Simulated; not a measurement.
# Zone-centre vibrations of TiSi

TiSi, cubic, space group F4̄3m (No. 216), with a = 5.721 Å. Zone-centre modes computed with PBEsol by linear response on a 4 × 4 × 4 mesh of wavevectors (a plane-wave cutoff of 420 eV and 12 × 12 × 12 k-points), at the computed lattice constants. Each line is drawn with a width of 6 cm⁻¹, chosen for the plot; the lines are those of transverse modes, and the longitudinal ones of polar modes lie higher.

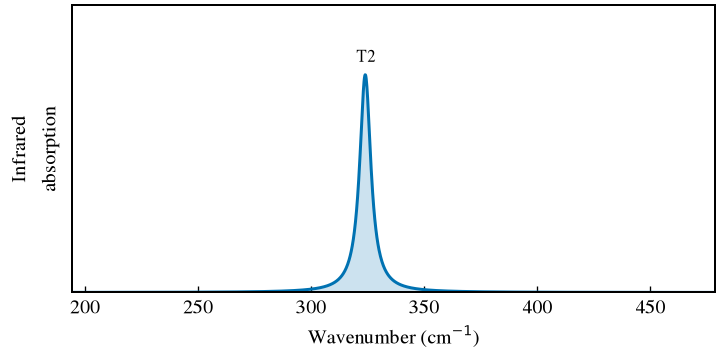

With two atoms in the primitive cell there are 3 optical modes. The two transverse ones lie at 324.1 cm⁻¹; the longitudinal one is lifted by its electric field. Away from the zone centre this structure has imaginary frequencies with PBEsol, so it isn't stable at this level.

The structure was drawn up for calculations; no measured crystal of this kind stands behind it.

Run time: 3 min on 4 threads of Arm Neoverse V2, shared host (DFPT phonons, PBEsol, TiSi, 2 atoms, k-mesh 12×12×12, cutoff 420 eV, q-mesh 4×4×4).
